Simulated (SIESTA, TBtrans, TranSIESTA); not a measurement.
# Transport through C2 in line between two Rh chains (relaxed at zero bias, lead layers held), part 3 of 5

How does C2 in line between two Rh chains (relaxed at zero bias, lead layers held) carry current as the voltage rises? The current runs along the third cell vector; the first and last atoms are layers of the leads.

SIESTA 5.4.2, TranSIESTA 5.4.2 and TBtrans 5.4.2; PBE, numerical atomic orbitals (DZP), PseudoDojo norm-conserving files converted to PSML; Green functions with half-infinite leads (the session's first sound run).

So far, transmission at the Fermi level: step 5 (T(E) at 0 V, case first run) 2.30. Also open channels of the lead: step 5 5.99.

## 6. Self-consistent junction under bias, bias 0.25 V

This step: PBE, numerical atomic orbitals (DZP), PseudoDojo norm-conserving files converted to PSML; open system by non-equilibrium Green functions (TranSIESTA 5.4.2).

The lower lead's level is set to +0.125 eV and the upper one's to -0.125 eV. The run starts from the density of the voltage before, since a large jump in bias often fails to converge.

DEV.fdf

```
SystemLabel DEV
NumberOfAtoms 14
NumberOfSpecies 2
%block ChemicalSpeciesLabel
  1 45 Rh
  2 6 C
%endblock ChemicalSpeciesLabel
LatticeConstant 1.0 Ang
%block LatticeVectors
  9.000000 0.000000 0.000000
  0.000000 9.000000 0.000000
  0.000000 0.000000 30.071400
%endblock LatticeVectors
AtomicCoordinatesFormat Ang
%block AtomicCoordinatesAndAtomicSpecies
  4.500000 4.500000 1.150000 1
  4.500000 4.500000 3.450000 1
  4.500000 4.500000 5.750000 1
  4.500000 4.500000 8.050000 1
  4.500000 4.500000 10.298060 1
  4.500000 4.500000 12.543693 1
  4.500000 4.500000 14.380955 2
  4.500000 4.500000 15.690444 2
  4.500000 4.500000 17.527709 1
  4.500000 4.500000 19.773348 1
  4.500000 4.500000 22.021400 1
  4.500000 4.500000 24.321400 1
  4.500000 4.500000 26.621400 1
  4.500000 4.500000 28.921400 1
%endblock AtomicCoordinatesAndAtomicSpecies
XC.Functional GGA
XC.Authors PBE
PAO.BasisSize DZP
PAO.EnergyShift 0.01 Ry
PAO.SplitNorm 0.15
Mesh.Cutoff 300 Ry
ElectronicTemperature 300 K
Spin non-polarized
MaxSCFIterations 120
SCF.MustConverge true
SCF.DM.Tolerance 0.002
SCF.H.Tolerance 0.03 eV
TS.SCF.DM.Tolerance 0.0001
TS.SCF.H.Tolerance 3.675e-04 Ry
SCF.Mixer.Method Pulay
SCF.Mixer.Weight 0.1
SCF.Mixer.History 4
WriteMullikenPop 1
%block kgrid.MonkhorstPack
  1 0 0 0.0
  0 1 0 0.0
  0 0 5 0.0
%endblock kgrid.MonkhorstPack
%block TS.Elecs
  Left
  Right
%endblock TS.Elecs
%block TS.Elec.Left
  HS ELEC.TSHS
  chemical-potential Left
  semi-inf-direction -A3
  electrode-position 1
  bulk true
  Eta 0.0001 eV
  Out-of-core true
  tbt.Out-of-core false
%endblock TS.Elec.Left
%block TS.Elec.Right
  HS ELEC.TSHS
  chemical-potential Right
  semi-inf-direction +A3
  electrode-position end -1
  bulk true
  Eta 0.0001 eV
  Out-of-core true
  tbt.Out-of-core false
%endblock TS.Elec.Right
%block TS.ChemPots
  Left
  Right
%endblock TS.ChemPots
%block TS.ChemPot.Left
  mu V/2
  contour.eq
    begin
      C-Left
      T-Left
    end
%endblock TS.ChemPot.Left
%block TS.Contour.C-Left
  part circle
  from -100.0 eV + V/2 to -10 kT + V/2
  points 40
  method g-legendre
%endblock TS.Contour.C-Left
%block TS.Contour.T-Left
  part tail
  from prev to inf
  points 10
  method g-fermi
%endblock TS.Contour.T-Left
%block TS.ChemPot.Right
  mu -V/2
  contour.eq
    begin
      C-Right
      T-Right
    end
%endblock TS.ChemPot.Right
%block TS.Contour.C-Right
  part circle
  from -100.0 eV - V/2 to -10 kT - V/2
  points 40
  method g-legendre
%endblock TS.Contour.C-Right
%block TS.Contour.T-Right
  part tail
  from prev to inf
  points 10
  method g-fermi
%endblock TS.Contour.T-Right
TS.Elecs.Neglect.Principal true
TS.Contours.Eq.Pole 2.5 eV
%block TS.Contours.nEq
  neq
%endblock TS.Contours.nEq
%block TS.Contour.nEq.neq
  part line
  from -|V|/2 - 5 kT to |V|/2 + 5 kT
  delta 0.02 eV
  method mid-rule
%endblock TS.Contour.nEq.neq
SaveElectrostaticPotential true
DM.UseSaveDM true
SolutionMethod transiesta
TS.Voltage 0.25 eV
TS.SCF.dQ.Converge false
TS.Contours.nEq.Eta 0.005 eV
```

Launch:

```console
> OMP_NUM_THREADS=1 mpirun -n 4 siesta DEV.fdf > main.scf0.25.out
```

The log of the run:

```text
[set-up: chosen lines alone; mixer, timer, moment and ruler lines and repeats of a warning are left out throughout]
                           *  WELCOME TO SIESTA  *
reinit: Reading from file DEV.fdf
reinit: System Label: DEV
Semicore shell(s) with  8 electrons included in the valence for Rh
# WARNING: This information might be incomplete!
siesta: System type = chain
initatomlists: Number of atoms, orbitals, and projectors:     14   254   232
redata: Spin configuration                          = none
redata: Mesh Cutoff                                 =   300.0000 Ry
redata: Max. number of SCF Iter                     =      120
Total number of electrons:   212.000000
siesta: k-grid: Number of k-points = 3
ts: Voltage                                         =    0.2500 Volts
ts: Electronic temperature                          =  300.000000 K
ts: Solution method                                 =    BTD
ts:           >> Electrodes <<
ts: >> Left
ts:   Semi-infinite direction for electrode         = negative wrt. E3
ts:   Chemical shift                                =    0.125000 eV
ts:   Electronic temperature                        =  300.000000 K
ts:   Bulk H, S in electrode region                 =    T
ts: >> Right
ts:   Semi-infinite direction for electrode         = positive wrt. E3
ts:   Chemical shift                                =   -0.125000 eV
ts:   Electronic temperature                        =  300.000000 K
ts:   Bulk H, S in electrode region                 =    T
ts:            >> Residual contour <<
ts:    Number of poles                              =   16
ts:    Number of poles                              =   16
ts:          >> Equilibrium contour <<
ts:         >> non-Equilibrium contour <<
 Left principal cell is perfect!
 Right principal cell is perfect!
Attempting to read DM, EDM from TSDE file... Succeeded...
                     *  WELCOME TO TRANSIESTA  *
InitMesh: MESH = 96 x 96 x 320 = 2949120
InitMesh: Mesh cutoff (required, used) =   300.000   312.964 Ry
[...]
transiesta: Charge distribution, target =    212.00000
Total charge                  [Q]  :    212.00597
Device                        [D]  :     75.42891
Left                          [E1] :    67.19030
Left                 / device [C1] :     0.69010
Right                         [E2] :    67.18966
Right                / device [C2] :     0.69011
Other                         [O]  :      0.81688
Excess charge                [dQ]  :  5.97256E-03
ts-q:         D        E1        C1        E2        C2         dQ
ts-q:    74.389    67.190     0.714    67.190     0.667 -0.103E+01
[...]
iscf     Eharris(eV)        E_KS(eV)     FreeEng(eV)     dDmax    Ef(eV) dHmax(eV)
ts-scf:    1   -48548.376065   -48584.499369   -48584.499369  0.387221 -4.596487 21.782085
ts-q:    76.899    67.190     0.668    67.190     0.603  0.137E+01
ts-scf:    2   -48073.404397   -48458.978028   -48458.978028  0.950163 -4.596487 57.049017
ts-q:    79.543    67.190     0.734    67.190     0.726  0.420E+01
ts-scf:    3   -48546.653994   -48589.693605   -48589.693605  0.945327 -4.596487 37.688069
ts-q:    77.518    67.190     0.692    67.190     0.710  0.212E+01
ts-scf:    4   -48613.746028   -48601.644633   -48601.644633  0.216239 -4.596487 24.151564
ts-q:    76.567    67.190     0.698    67.190     0.694  0.116E+01
ts-scf:    5   -48604.387999   -48602.787247   -48602.787247  0.100791 -4.596487 16.938413
ts-q:    71.185    67.190     0.712    67.190     0.640 -0.427E+01
ts-scf:    6   -48277.333208   -48519.983206   -48519.983206  0.892054 -4.596487 54.340658
ts-q:    76.734    67.190     0.696    67.190     0.689  0.132E+01
ts-scf:    7   -48573.069802   -48605.173413   -48605.173413  0.882039 -4.596487 15.182607
ts-q:    76.172    67.190     0.694    67.190     0.685  0.747E+00
ts-scf:    8   -48605.526196   -48605.214484   -48605.214484  0.047675 -4.596487 10.148114
ts-q:    76.077    67.190     0.694    67.190     0.684  0.652E+00
ts-scf:    9   -48605.463029   -48605.284278   -48605.284278  0.013171 -4.596487  8.794088
ts-q:    75.362    67.190     0.695    67.190     0.685 -0.612E-01
ts-scf:   10   -48599.874668   -48603.479889   -48603.479889  0.100020 -4.596487  0.984012
ts-q:    75.722    67.190     0.694    67.190     0.681  0.294E+00
ts-scf:   11   -48605.314204   -48604.793022   -48604.793022  0.071372 -4.596487  4.205851
ts-q:    75.252    67.190     0.696    67.190     0.684 -0.172E+00
[... further lines left out ...]
ts-q:    75.428    67.190     0.695    67.190     0.684  0.349E-02
ts-scf:   28   -48603.748479   -48603.746194   -48603.746194  0.000295 -4.596487  0.039851
ts-q:    75.430    67.190     0.695    67.190     0.684  0.586E-02
ts-scf:   29   -48603.771994   -48603.759158   -48603.759158  0.001014 -4.596487  0.010605
ts-q:    75.431    67.190     0.695    67.190     0.684  0.695E-02
ts-scf:   30   -48603.770650   -48603.764927   -48603.764927  0.000315 -4.596487  0.014521
ts-q:    75.429    67.190     0.695    67.190     0.684  0.451E-02
ts-scf:   31   -48603.740541   -48603.752714   -48603.752714  0.000373 -4.596487  0.022037
ts-q:    75.429    67.190     0.695    67.190     0.684  0.495E-02
ts-scf:   32   -48603.758380   -48603.755525   -48603.755525  0.000333 -4.596487  0.019832
ts-q:    75.430    67.190     0.695    67.190     0.684  0.538E-02
ts-scf:   33   -48603.759321   -48603.757471   -48603.757471  0.000249 -4.596487  0.011408
ts-q:    75.429    67.190     0.695    67.190     0.684  0.513E-02
ts-scf:   34   -48603.755239   -48603.756348   -48603.756348  0.000179 -4.596487  0.010618
ts-q:    75.430    67.190     0.695    67.190     0.684  0.577E-02
ts-scf:   35   -48603.764115   -48603.760246   -48603.760246  0.000178 -4.596487  0.006058
ts-q:    75.430    67.190     0.695    67.190     0.684  0.640E-02
ts-scf:   36   -48603.767510   -48603.763886   -48603.763886  0.000435 -4.596487  0.009469
ts-q:    75.430    67.190     0.695    67.190     0.684  0.599E-02
ts-scf:   37   -48603.759342   -48603.761620   -48603.761620  0.000140 -4.596487  0.003613
ts-q:    75.430    67.190     0.695    67.190     0.684  0.569E-02
ts-scf:   38   -48603.758329   -48603.759960   -48603.759960  0.000117 -4.596487  0.003152
ts-q:    75.430    67.190     0.695    67.190     0.684  0.602E-02
ts-scf:   39   -48603.763582   -48603.761779   -48603.761779  0.000080 -4.596487  0.002007
SCF Convergence by DM+H criterion
max |DM_out - DM_in|         :     0.0000799352
max |H_out - H_in|      (eV) :     0.0020065817
     Q(TS) - Q(dev)          :     0.0060181380
SCF cycle converged after 39 iterations
[...]
siesta: E_KS(eV) =           -38560.7734
[...]
Max    3.287758    constrained
[...]
Max    3.287758    constrained
[...]
transiesta: Charge distribution, target =    212.00000
Total charge                  [Q]  :    212.00602
Device                        [D]  :     75.43011
Left                          [E1] :    67.19030
Left                 / device [C1] :     0.69508
Right                         [E2] :    67.18966
Right                / device [C2] :     0.68398
Other                         [O]  :      0.81688
Excess charge                [dQ]  :  6.01814E-03
[...]
siesta: Final energy (eV):
siesta:  Band Struct. =   -6351.004069
siesta:       Kinetic =   12995.101675
siesta:       Hartree =   30624.187318
siesta:         Edftu =       0.000000
siesta:       Eso     =       0.000000
siesta:    Ext. field =       0.000000
siesta:         Exch. =   -5910.584631
siesta:         Corr. =    -361.442353
siesta:     Bulk bias =       0.000000
siesta:   Exch.-corr. =   -6272.026984
siesta:  Ion-electron =  -75377.240257
siesta:       Ion-ion =    -530.795136
siesta:       Ekinion =       0.000000
siesta: D3 dispersion =       0.000000
siesta:         Total =  -38560.773385
ts:         E-dN  =      -0.010655
ts:     Band Stru =   -2191.909919
ts:       Kinetic =    4475.938475
ts:      Ion-elec =  -76901.065451
ts:         Total =  -48603.761779
siesta:         Fermi =      -4.596487
siesta: Atomic forces (eV/Ang):
siesta:      1    0.000000    0.000000   -0.526637
siesta:      2   -0.000000   -0.000000    0.186232
siesta:      3   -0.000000   -0.000000    0.026015
siesta:      4   -0.000000   -0.000000    2.302352
siesta:      5   -0.000000    0.000000   -3.287758
siesta:      6    0.000000   -0.000000   -0.006706
siesta:      7    0.000000    0.000000   -0.025770
siesta:      8   -0.000000   -0.000000    0.090788
siesta:      9   -0.000000   -0.000000   -0.035369
siesta:     10    0.000000   -0.000000    2.755355
siesta:     11    0.000000   -0.000000   -1.670261
siesta:     12   -0.000000   -0.000000   -0.005757
siesta:     13    0.000000   -0.000000   -0.198912
siesta:     14   -0.000000   -0.000000    0.324939
siesta: ----------------------------------------
siesta:    Tot   -0.000000   -0.000000   -0.071492
[...]
WARNING: BASIS_ENTHALPY and BASIS_HARRIS_ENTHALPY files are deprecated. They will be removed in future releases.
[...]
Mulliken Atomic Populations:
Atom #   charge [q] valence [e]  Species
     1     0.002560   16.997440  Rh
     2    -0.011591   17.011591  Rh
     3     0.024687   16.975313  Rh
     4     0.038058   16.961942  Rh
     5    -0.068927   17.068927  Rh
     6     0.061993   16.938007  Rh
     7    -0.060448    4.060448  C
     8    -0.061557    4.061557  C
     9     0.082523   16.917477  Rh
    10    -0.073226   17.073226  Rh
    11     0.043596   16.956404  Rh
    12     0.024192   16.975808  Rh
    13    -0.011034   17.011034  Rh
    14     0.003156   16.996844  Rh
--------------------
 Total    -0.006018
[...]
dhscf: Vacuum level (max, mean) =    0.552447    0.160336 eV
[...]
Job completed
Job completed
```

The job ended after 52 s (4 MPI ranks of Intel Xeon Platinum 8559C (Emerald Rapids), shared host; peak memory 1.1 GiB).

Numbers from this step:

```
excess charge of the open region : 0.00602 e
```

The potential energy less that at 0 V, bias 0.25 V oscillates, so the rows of the table below give means over windows of 2 Å about each position, cut where the curve ends. Its maxima inside the range that stand out by 2 % of the span (Å: eV): 8.0: 0.127, 10.2: 0.137, 12.5: 0.158, 19.1: -0.0731, 20.4: -0.0910, 24.8: -0.117. Its minima: 5.2: 0.117, 9.7: 0.0914, 11.0: 0.0742, 17.6: -0.159, 19.8: -0.140, 22.2: -0.127.

Electrostatic, mean over the points within 1.5 Å of the atoms' projections. The potential energy less that at 0 V, bias 0.25 V by z; means over each step:

```
z (Å)  potential energy less that at 0 V, bias 0.25 V (eV)
    0                                                0.124
    2                                                0.121
    4                                                0.118
    6                                                0.118
    8                                                0.123
   10                                                0.104
   12                                                0.109
   14                                               0.0363
   16                                              -0.0343
   18                                               -0.112
   20                                               -0.103
   22                                               -0.123
   24                                               -0.119
   26                                               -0.118
   28                                               -0.122
```

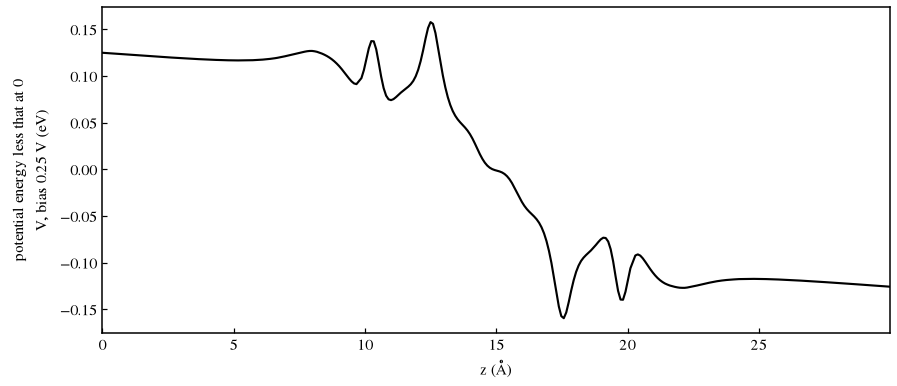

Potential energy less that at 0 V, bias 0.25 V against z.

The open region is not held to a fixed charge; it ends 0.0060 electron over neutrality, which is small.

## 7. Transmission and current under bias, bias 0.25 V

This step: PBE, numerical atomic orbitals (DZP), PseudoDojo norm-conserving files converted to PSML; open system by non-equilibrium Green functions (TBtrans 5.4.2).

The transmission is formed anew from the Hamiltonian under bias, and the current is its integral weighted by the difference of the leads' Fermi functions.

TBT.fdf

```
TS.Voltage 0.25 eV
%block TBT.k
  1 0 0 0.0
  0 1 0 0.0
  0 0 1 0.0
%endblock TBT.k
%block TBT.Contour.line
  from -2.0125 eV to 2.0125 eV
  delta 0.025 eV
  method mid-rule
%endblock TBT.Contour.line
TBT.T.Bulk true
TBT.DOS.Gf true
TBT.T.Eig 3
TBT.Elecs.Eta 0.0001 eV
TBT.DOS.A true
TBT.Current.Orb true
%include DEV.fdf
```

Launch:

```console
> OMP_NUM_THREADS=1 mpirun -n 4 tbtrans TBT.fdf > main.tbt0.25.out
```

The log of the run:

```text
[set-up: chosen lines alone; mixer, timer, moment and ruler lines and repeats of a warning are left out throughout]
                           *  WELCOME TO TBtrans  *
reinit: Reading from file TBT.fdf
reinit: System Label: DEV
tbt: Number of transport k-points = 1
tbt: Electronic temperature (reference)             =  300.0000 K
tbt: Voltage                                        =    0.2500 Volts
tbt:           >> Electrodes <<
tbt: >> Left
tbt:   Chemical shift                               =    0.125000 eV
tbt:   Electronic temperature                       =  300.000000 K
tbt:   Electrode self-energy imaginary Eta          =  0.1000E-03 eV
tbt: >> Right
tbt:   Chemical shift                               =   -0.125000 eV
tbt:   Electronic temperature                       =  300.000000 K
tbt:   Electrode self-energy imaginary Eta          =  0.1000E-03 eV
ts:              >> TBtrans contour <<
 Left principal cell is perfect!
 Right principal cell is perfect!
Region (6): [A]-device
  [ 5 -- 10 ]
  [ 1 -- 4 ]
  [ 5 -- 8 ]
  [ 11 -- 14 ]
  [ 7 -- 10 ]
Region (2): [TRI] device region
tbt: [memory] sum of electrode and sparse: 1.233 MB
tbt: Estimated file size of DEV.TBT.nc: 5.100 MB
[...]
Currents (ensure entire Fermi function window):
Left -> Right, V [V] / I [A]: 0.250000     V / 0.222675E-04 A
Left -> Right, V [V] / P [W]: 0.250000     V / -.279372E-05 W
```

Wall time 3 s (4 MPI ranks); peak memory 0.19 GiB.

Numbers from this step:

| Property | Result |
| --- | --- |
| transmission at the Fermi level | 2.300 |
| current | 4.45e-5 A, both spins |

One spin; bias 0.25 V. Transmission against energy, zero at the mean Fermi level:

| energy (eV) | transmission |
| --- | --- |
| -2.0000 | 2.19 |
| -1.7500 | 2.19 |
| -1.5000 | 2.19 |
| -1.2500 | 2.21 |
| -1.0000 | 2.24 |
| -0.7500 | 2.28 |
| -0.5000 | 2.32 |
| -0.2500 | 2.33 |
| 0.0000 | 2.30 |
| 0.2500 | 2.26 |
| 0.5000 | 2.26 |
| 0.7500 | 2.39 |
| 1.0000 | 0.370 |
| 1.2500 | 0.116 |
| 1.5000 | 0.0683 |
| 1.7500 | 0.0511 |
| 2.0000 | 0.0430 |

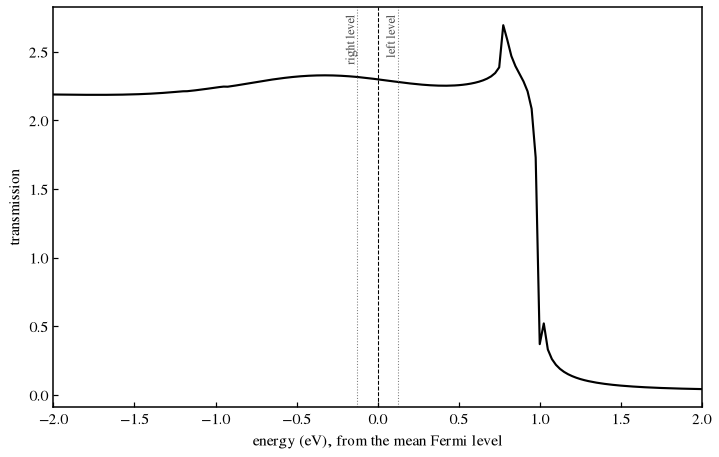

Transmission, plotted against energy.

The current is 44.5 μA for both spins, so I/V is 2.30 G0. TBtrans prints one spin, half of that. By hand: Landauer's sum over the window from -0.125 to 0.125 eV: T at five even points is 2.32, 2.31, 2.30, 2.29, 2.28, Simpson's rule gives a mean of 2.30, and I ≈ 77.48 µS × 2.30 × 0.25 V = 44.5 μA, with sharp Fermi edges.

## 8. The open system under bias, bias 0.5 V

This step: PBE, numerical atomic orbitals (DZP), PseudoDojo norm-conserving files converted to PSML; open system by non-equilibrium Green functions (TranSIESTA 5.4.2).

The bias moves on to 0.5 V from the last converged density.

DEV.fdf: that of step 6 with these lines changed.

```diff
@@ -135,3 +135,3 @@
 SolutionMethod transiesta
-TS.Voltage 0.25 eV
+TS.Voltage 0.5 eV
 TS.SCF.dQ.Converge false
```

Launch:

```console
> OMP_NUM_THREADS=1 mpirun -n 4 siesta DEV.fdf > main.scf0.5.out
```

The log of the run:

```text
[...]
initatomlists: Number of atoms, orbitals, and projectors:     14   254   232
siesta: k-grid: Number of k-points = 3
ts: Voltage                                         =    0.5000 Volts
Attempting to read DM, EDM from TSDE file... Succeeded...
InitMesh: MESH = 96 x 96 x 320 = 2949120
[...]
iscf     Eharris(eV)        E_KS(eV)     FreeEng(eV)     dDmax    Ef(eV) dHmax(eV)
[...]
ts-scf:   29   -48603.663177   -48603.660011   -48603.660011  0.000492 -4.596487  0.006185
ts-q:    75.434    67.190     0.699    67.190     0.676  0.586E-02
[...]
ts-q:    75.434    67.190     0.699    67.190     0.676  0.603E-02
ts-scf:   32   -48603.660363   -48603.661829   -48603.661829  0.000056 -4.596487  0.001993
[...]
SCF Convergence by DM+H criterion
max |DM_out - DM_in|         :     0.0000564855
max |H_out - H_in|      (eV) :     0.0019930393
     Q(TS) - Q(dev)          :     0.0060277036
SCF cycle converged after 32 iterations
Total charge                  [Q]  :    212.00603
Excess charge                [dQ]  :  6.02770E-03
siesta:         Total =  -38560.673435
siesta:         Fermi =      -4.596487
dhscf: Vacuum level (max, mean) =    0.552174    0.160433 eV
Job completed
```

Elapsed: 43 s, on 4 MPI ranks; peak memory 1.1 GiB.

The potential energy less that at 0 V, bias 0.5 V oscillates, so the rows of the table below give means over windows of 2 Å about each position, cut where the curve ends. Its maxima inside the range that stand out by 2 % of the span (Å: eV): 8.0: 0.254, 10.2: 0.274, 12.5: 0.315, 19.1: -0.145, 20.4: -0.183, 24.8: -0.235. Its minima: 5.2: 0.234, 9.7: 0.183, 11.0: 0.151, 17.6: -0.321, 19.8: -0.284, 22.1: -0.255.

Electrostatic, mean over the points within 1.5 Å of the atoms' projections. Potential energy less that at 0 V, bias 0.5 V against z; means over each step:

```
z (Å)  potential energy less that at 0 V, bias 0.5 V (eV)
    0                                               0.248
    2                                               0.242
    4                                               0.236
    6                                               0.236
    8                                               0.245
   10                                               0.208
   12                                               0.218
   14                                              0.0727
   16                                             -0.0710
   18                                              -0.225
   20                                              -0.208
   22                                              -0.249
   24                                              -0.238
   26                                              -0.237
   28                                              -0.244
```

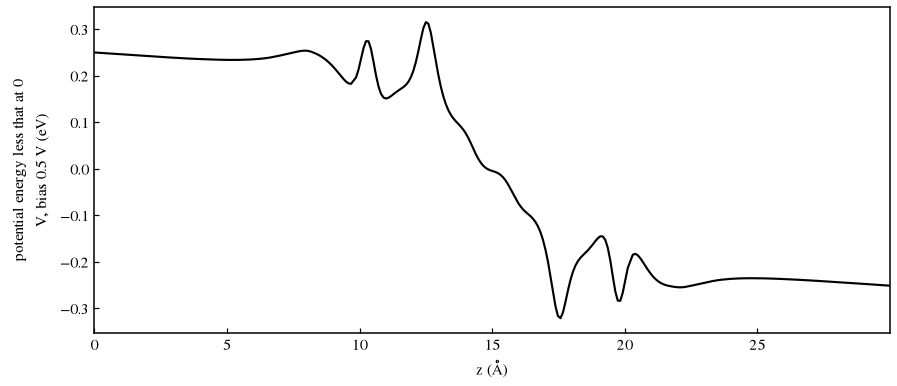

Potential energy less that at 0 V, bias 0.5 V, plotted against z.

The open region is not held to a fixed charge; it ends 0.0060 electron over neutrality, which is small.

(Part 3 of 5 ends here.)

[Logs are printed without paths, hosts, clocks, repeated set-up lines and the standing remarks that a program may print on its own settings, such as how far it seeks lower states.]

[Hosts, paths, dates, database ids (printed as entryN), source tags and the programs' standing remarks are cut or masked in the printed files.]

[The hand estimate by Mott's formula is printed only where it lies within 25 % of the full integral.]
